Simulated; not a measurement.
**Run report: SrO2, single-point calculation**

- system: SrO2 (Pnnm, 6 atoms in the cell)
- method: DFT PBE, scalar-relativistic, plane waves, PAW, spin-polarised

The structure was made by swapping elements on the sites of another compound; it need not be a known phase. It belongs to a series of runs on one base structure; here: marcasite type (Pnnm, No. 58). Figures and captions count atoms from 1; the log counts them from 0 in places.

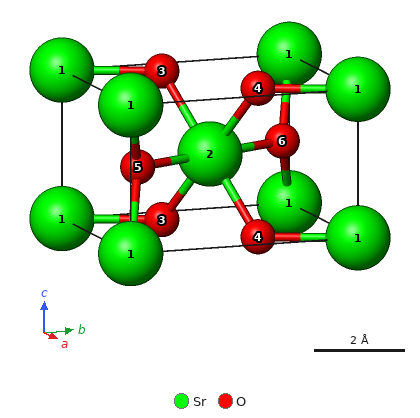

The input geometry (ball-and-stick view of the cell of the calculation, seen slightly off an axis; atoms are numbered from 1 in the order of the input).

Input:
```yaml
crystal:
  lattice:
    - [4.4202223972, 0.0, 0.0]
    - [0.0, 5.3948473239, 0.0]
    - [0.0, 0.0, 3.3678263794]
  atoms:
    - { symbol: Sr, position: [0.0, 0.0, 0.0] }
    - { symbol: Sr, position: [0.5, 0.5, 0.5] }
    - { symbol: O, position: [0.2004, 0.3787, 0.0], spin: 1.0 }
    - { symbol: O, position: [0.7996, 0.6213, 0.0], spin: 1.0 }
    - { symbol: O, position: [0.7004, 0.1213, 0.5], spin: 1.0 }
    - { symbol: O, position: [0.2996, 0.8787, 0.5], spin: 1.0 }
basis:
  ecutwfc: 420
kpoints:
  mp_grid: { grid: [4, 4, 6] }
hamiltonian:
  xc: pbe
scf:
  occupations: { method: gaussian, width: 0.1 }
  lower_state_search: "off"
output:
  forces: true
  stress: true
  eigenvalues: true
  populations: true
magnetization:
  spin_polarized: true
```

Hardware: 1 thread of Arm Neoverse V1, 112 GiB of memory available, shared host.

Launch command:
```bash
dft run input.yaml --threads 1 --pin off --max-ram 2560MiB --backend cpu --events-out ev --progress --plain --runs-dir out
```

The program's output:
```
Engine: dft, aarch64-unknown-linux-gnu
Pseudopotentials: kind: paw
Pseudopotential: Sr, paw, valence charge 10, recommended cutoff 420 eV (normal), Sr.paw
Pseudopotential: O, paw, valence charge 6, recommended cutoff 420 eV (normal), O.paw
Functional definition: PBE
  parameter kappa = 0.804
  parameter beta = 0.06672455060314922
  exchange = pbe_x(kappa = kappa, mu = beta*pi^2/3)
  correlation = pbe_c(beta = beta)
Crystal: 6 atoms, lattice volume = 80.311 Å³
Basis set: ecut = 420 eV, 1587 PW (Γ), exchange–correlation on 60×80×48 points (8 copies of the dense FFT grid, shifted against one another)
Bands: 30, of which v1, the nominal top of the filled ones, is band 22 counted from 1 (21 counted from 0)
Symmetry: 8 space group operations
Space group: Pnnm (ITA 58), of the structure as read, at distance tolerance 4.3e-5 Å
Magnetic group: BNS 58.393 (UNI 491), of the structure as read, at distance tolerance 4.3e-5 Å
k-points: 36 of 96
Non-local potential: Sr, projectors of the file, l = 0: 3, l = 1: 2, l = 2: 2
Non-local potential: O, projectors of the file, l = 0: 2, l = 1: 2, l = 2: 1
PAW form: soft (Blöchl's): semilocal exchange-correlation on the pseudo side does not see the compensation charge
PAW one-centre angular grid: Sr, 110 points (default); XC on 64 Gauss nodes
PAW one-centre angular grid: O, 110 points (default); XC on 64 Gauss nodes
Initial density: superposition of atomic densities (chi_scale 0.1, normalization cell, long waves kept (reshape's long-wave potential 0.00 eV rms))
Starting moments: Σ|m| = 4 μB on 4 of 6 sites
Initial wavefunctions: pseudopotential atomic-orbital guess
Functional: x = pbe(κ = 0.804, μ = 0.2195149727645171), c = pbe(β = 0.06672455060314922)
SCF iter   1: F=—  HF=-9355.592640 eV  |F-HF|=—  |Δ(HF+E_count)|=         —  Δρ=5.68e-2 (↑5.68e-2 ↓4.74e-2)  dr2=8.22e0  dr2_m=3.11e-1  M=2.572 μB ∫|m|=2.682 μB  β_m=0.30  ethr=3.10e-3  ⟨swp⟩=10.1  Hψ=13440  notcnv=0
preconditioner: auto → Kerker (q_TF=auto, 2.468 Å⁻¹)  [metal: Δε(μ)=0.008 eV  Ē_g=14.824 eV  σ=0.100 eV  W_gap=0.04  n_scr=20 (ndim 8)  ℏωp=26.2 eV  f_vac=0.000  D(μ)=9.66/eV (n_scr^D=138)]
spin=Collinear: Kerker preconditioning applied to the charge; magnetization (m = ρ↑ − ρ↓) channel mixes plain (no charge-response kernel on spin).
SCF iter   2: F=—  HF=-9354.250048 eV  |F-HF|=—  |Δ(HF+E_count)|=    1.34e0  Δρ=3.25e-2 (↑3.05e-2 ↓3.25e-2)  dr2=3.99e0  dr2_m=8.10e-2  M=2.953 μB ∫|m|=3.021 μB  β_m=0.30  ethr=3.10e-3  ⟨swp⟩=3.6  Hψ=4234  notcnv=0  defer=176
SCF iter   3: F=—  HF=-9353.068406 eV  |F-HF|=—  |Δ(HF+E_count)|=    1.18e0  Δρ=2.85e-2 (↑2.85e-2 ↓1.21e-2)  dr2=7.56e-1  dr2_m=2.06e-1  M=3.911 μB ∫|m|=3.939 μB  β_m=1.00  ethr=3.10e-3  ⟨swp⟩=3.6  Hψ=4477  notcnv=0  defer=176
SCF iter   4: F=—  HF=-9352.884887 eV  |F-HF|=—  |Δ(HF+E_count)|=   1.84e-1  Δρ=8.15e-3 (↑8.15e-3 ↓6.99e-3)  dr2=9.17e-2  dr2_m=1.19e-2  M=4.000 μB ∫|m|=4.053 μB  β_m=1.00  ethr=1.72e-3  ⟨swp⟩=3.0  Hψ=4469  notcnv=0  defer=189
SCF iter   5: F=—  HF=-9352.917927 eV  |F-HF|=—  |Δ(HF+E_count)|=   3.30e-2  Δρ=4.83e-3 (↑4.47e-3 ↓4.83e-3)  dr2=3.64e-2  dr2_m=9.00e-4  M=4.000 μB ∫|m|=4.062 μB  β_m=0.30  ethr=2.08e-4  ⟨swp⟩=2.1  Hψ=2955  notcnv=0  defer=187
Mixer restart at iter 5: flushing history
spin-set hold released at iteration 5 (site moments contracting): the magnetisation degrees of freedom join the quasi-Newton model from the next iteration; the mixer history was flushed
SCF iter   6: F=—  HF=-9352.945593 eV  |F-HF|=—  |Δ(HF+E_count)|=   2.77e-2  Δρ=3.67e-3 (↑3.38e-3 ↓3.67e-3)  dr2=2.30e-2  dr2_m=7.09e-4  M=4.000 μB ∫|m|=4.064 μB  β_m=0.65  ethr=8.28e-5  ⟨swp⟩=1.0  Hψ=1997  notcnv=0  defer=187
SCF iter   7: F=—  HF=-9352.981433 eV  |F-HF|=—  |Δ(HF+E_count)|=   3.58e-2  Δρ=8.86e-4 (↑6.39e-4 ↓8.86e-4)  dr2=2.04e-3  dr2_m=9.29e-5  M=4.000 μB ∫|m|=4.070 μB  β_m=0.77  ethr=5.23e-5  ⟨swp⟩=2.5  Hψ=3507  notcnv=0  defer=187
SCF iter   8: F=—  HF=-9352.983287 eV  |F-HF|=—  |Δ(HF+E_count)|=   1.85e-3  Δρ=4.05e-4 (↑3.42e-4 ↓4.05e-4)  dr2=6.04e-4  dr2_m=1.70e-5  M=4.000 μB ∫|m|=4.070 μB  β_m=0.88  ethr=4.64e-6  ⟨swp⟩=2.7  Hψ=3198  notcnv=0  defer=185
SCF iter   9: F=—  HF=-9352.983865 eV  |F-HF|=—  |Δ(HF+E_count)|=   5.78e-4  Δρ=1.03e-4 (↑9.22e-5 ↓1.03e-4)  dr2=1.46e-5  dr2_m=3.36e-6  M=4.000 μB ∫|m|=4.069 μB  β_m=0.94  ethr=1.37e-6  ⟨swp⟩=2.0  Hψ=3323  notcnv=0  defer=185
SCF iter  10: F=—  HF=-9352.983889 eV  |F-HF|=—  |Δ(HF+E_count)|=   2.46e-5  Δρ=2.51e-5 (↑1.86e-5 ↓2.51e-5)  dr2=1.21e-6  dr2_m=1.37e-7  M=4.000 μB ∫|m|=4.069 μB  β_m=0.97  ethr=3.32e-8  ⟨swp⟩=2.4  Hψ=3692  notcnv=0  defer=185
SCF iter  11: F=—  HF=-9352.983891 eV  |F-HF|=—  |Δ(HF+E_count)|=   1.89e-6  Δρ=8.34e-6 (↑7.36e-6 ↓8.34e-6)  dr2=2.10e-7  dr2_m=5.12e-9  M=4.000 μB ∫|m|=4.069 μB  β_m=0.99  ethr=2.76e-9  ⟨swp⟩=2.3  Hψ=3324  notcnv=0  defer=185
SCF iter  12: F=-9352.983892 eV  HF=-9352.983892 eV  |F-HF|=7.77e-9  |Δ(HF+E_count)|=   3.10e-7  Δρ=1.91e-6 (↑1.91e-6 ↓1.64e-6)  dr2=6.63e-9  dr2_m=1.02e-9  M=4.000 μB ∫|m|=4.069 μB  ethr=2.27e-10  ⟨swp⟩=12.9  Hψ=11074  notcnv=0
SCF 1 converged in 12 iterations: F = -9352.983892 eV  dr2 = 6.63e-9
  greatest PAW one-centre occupation: 0.988 electrons in one spin orbital (limit 2), on the Sr atom at site 1 (counted from 0), in its partial waves of l = 0
```

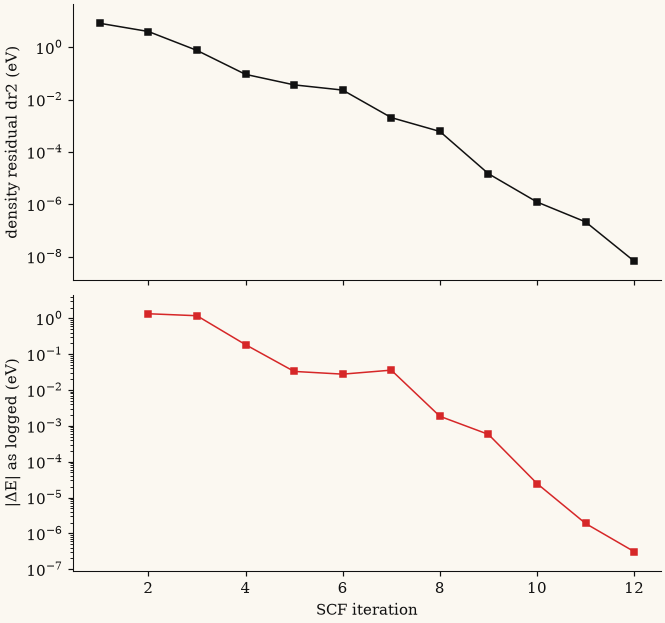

Convergence of the self-consistent field: density residual dr2 and size of the energy change against the SCF iteration. The residual falls at every step.

```
SCF converged after 12 iterations
Magnetization: 4.0000 μB (24.0000 up, 20.0000 down)
Absolute magnetization: 4.0644 μB (∫|ρ↑−ρ↓|, with the PAW one-centre terms)
Spin contamination: 0.0186 ħ² per cell (⟨S²⟩ above its minimum at these occupations)
Per-site moments (μB) at R_I (Å): [(0.07228502623514821, 0.9185542460603562), (0.07228502623514829, 0.9185542460603562), (0.903269313411567, 0.9085856119188096), (0.903269313411567, 0.9085856119188096), (0.903269313411568, 0.9085856119188096), (0.9032693134115679, 0.9085856119188096)]
Free energy (F): -9352.983892 eV
Harris-Foulkes:  -9352.983892 eV  (|F-HF|=7.77e-9)
Internal energy: -9352.964643 eV  (E = F + TS)
E sigma→0 (E₀):  -9352.974267 eV
Entropy (-TS):   -0.019249 eV (-3.208 meV/atom)
Fermi energy:    7.113513 eV
--- Per-component energies (eV) ---
  E_band       = -129.583209
  E_kinetic    = 1206.979759
  E_local      = -2381.633723  (includes V_loc(G=0)·N_el)
  E_nonlocal   = 604.332641
  E_hartree    = 685.760978
  E_xc         = -647.040982
  E_vxc        = -707.548870  (∫ρ·V_xc dr)
  E_paw        = -6020.869237  (= ΣΔE_a)
  E_vpaw       = -223.245182  (= ΣTr[D̂ρ^β])
  E_aug_tail   = 0.009436  (compensation charges beyond the density's cutoff)
  E_ewald      = -2800.503515
  E_smearing   = -0.019249  (= −TS)
  E_closure    = -0.000000  (closes the sum)
  Σ components = -9352.983892   (vs F -9352.983892, Δ=0.00e0)
--- Forces (eV/Å), atoms counted from 1 ---
  atom   1  Sr    -0.00000000    -0.00000000     0.00000000
  atom   2  Sr     0.00000000     0.00000000     0.00000000
  atom   3  O     -1.40480411     0.72668765     0.00000000
  atom   4  O      1.40480411    -0.72668765     0.00000000
  atom   5  O     -1.40480411    -0.72668765     0.00000000
  atom   6  O      1.40480411     0.72668765     0.00000000
  max |Σ_I F_I| component: 2.22e-16 eV/Å
--- Stress (GPa, compression-positive) ---
       26.897607      -0.000000       0.000000
       -0.000000      33.423663       0.000000
        0.000000       0.000000      44.286539
  P = ⅓ Tr σ = 34.8693 GPa (348.693 kbar)
--- Band table (eV; the first three rows and the last of 72) ---
  k-point 0 ↑: bands = ["-23.9039", "-23.7152", "-10.7467", "-10.5479", "-10.2994", "-10.2303", "-6.3122", "-6.0743", "-5.9431", "-5.6261", "-4.1637", "-4.0819", "2.6128", "3.8084", "4.4211", "4.4619", "4.8598", "5.0005", "5.7113", "5.8267", "5.8292", "5.8760", "6.4999", "6.7539", "13.7881", "13.9729", "15.6719", "15.8695", "16.6238", "18.0545"]
  k-point 1 ↑: bands = ["-23.8521", "-23.6868", "-10.6107", "-10.5687", "-10.5015", "-10.4235", "-6.2373", "-6.0944", "-5.8073", "-5.5248", "-4.4455", "-4.4388", "2.8374", "4.0815", "4.4613", "4.6834", "4.9088", "4.9098", "5.4458", "5.4735", "5.8502", "6.0611", "6.5925", "6.6141", "14.2529", "14.5829", "15.6675", "15.7826", "16.2163", "16.7042"]
  k-point 2 ↑: bands = ["-23.7362", "-23.6385", "-11.0568", "-11.0107", "-10.2868", "-10.1542", "-6.1614", "-6.0866", "-5.5308", "-5.3568", "-5.1449", "-4.9995", "3.3251", "4.1327", "4.3924", "4.5333", "4.9483", "5.1566", "5.3062", "5.4743", "5.5705", "6.1449", "6.6126", "6.8066", "15.1852", "15.3523", "15.4014", "15.5676", "15.6977", "16.6074"]
  k-point 35 ↓: bands = ["-23.5552", "-23.5552", "-9.5970", "-9.5970", "-9.5032", "-9.5032", "-6.1462", "-6.1462", "-5.1048", "-5.1048", "-4.4377", "-4.4377", "4.9337", "4.9337", "6.0337", "6.0337", "6.0935", "6.0935", "6.6838", "6.6838", "7.3248", "7.3248", "8.5115", "8.5115", "15.8023", "15.8023", "16.1492", "16.1492", "18.6512", "18.6512"]
--- Löwdin populations: 6 sites ---
  site symbol       q [e]    m [muB]
     0     Sr      8.2009     0.0579
     1     Sr      8.2009     0.0579
     2      O      6.7693     0.9839
     3      O      6.7693     0.9839
     4      O      6.7693     0.9839
     5      O      6.7693     0.9839
  spilling = 0.011839 (of n_electrons = 44.000000)
```

File populations.tsv:
```
# site	symbol	l	j	q_up	q_dn
# orbitals = lowdin
# n_electrons = 44.000000
# spilling = 0.011839
0	Sr	0_4S	-	0.974577	0.972400
0	Sr	0_5S	-	0.165695	0.183161
0	Sr	1_4P	-	2.989139	2.915967
1	Sr	0_4S	-	0.974577	0.972400
1	Sr	0_5S	-	0.165695	0.183161
1	Sr	1_4P	-	2.989139	2.915967
2	O	0_2S	-	0.959197	0.949061
2	O	1_2P	-	2.917386	1.943658
3	O	0_2S	-	0.959197	0.949061
3	O	1_2P	-	2.917386	1.943658
4	O	0_2S	-	0.959197	0.949061
4	O	1_2P	-	2.917386	1.943658
5	O	0_2S	-	0.959197	0.949061
5	O	1_2P	-	2.917386	1.943658
```

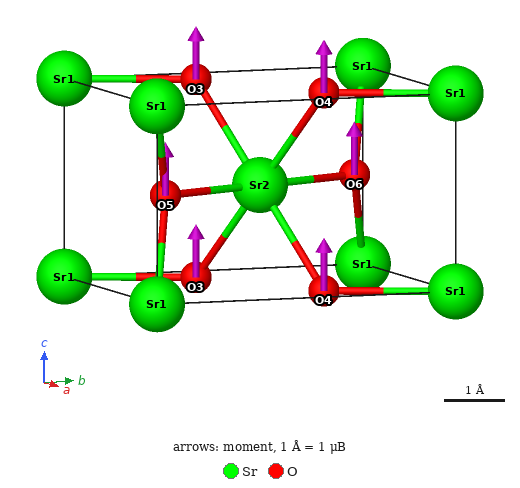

Magnetic moments of the sites as pink arrows (ball-and-stick view of the cell of the calculation, seen slightly off an axis; atoms are numbered from 1 in the order of the input); small moments hardly show. The run is collinear, so the axis drawn is arbitrary. Site moments: all 4 O atoms (0.90 μB); Sr1, Sr2 (0.07 μB). They are counted near the atoms and needn't add up to the moment of the cell.

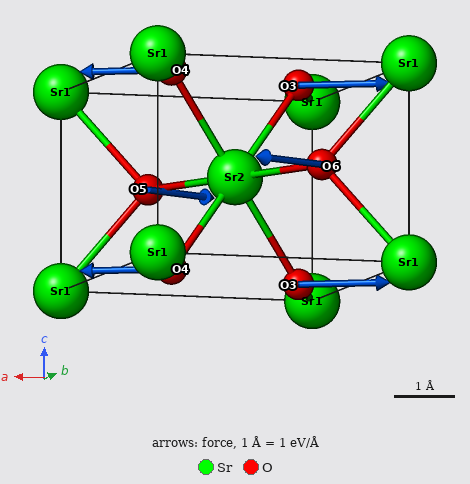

Forces on the atoms as blue arrows (ball-and-stick view of the cell of the calculation, seen at an oblique angle; atoms are numbered from 1 in the order of the input). The largest act on all 4 O atoms (1.58 eV/Å). The geometry is not a stationary point of this energy.

Results in brief:

- outcome: converged
- space group (tolerance 0.01 Å): Pnnm (58)
- electrons treated: 44
- free energy: −9352.9839 eV
- Fermi energy: 7.114 eV
- gap on the k-point mesh: none (metallic)
- net moment of the cell: 4.00 μB
- integrated absolute moment: 4.06 μB
- pressure: 34.87 GPa
- largest force (length of the vector): 1.582 eV/Å
- wall time: 17 s
- peak memory: 0.4 GiB

Notes:

The cell is under a pressure of 35 GPa at this level, so it is not at its equilibrium volume.
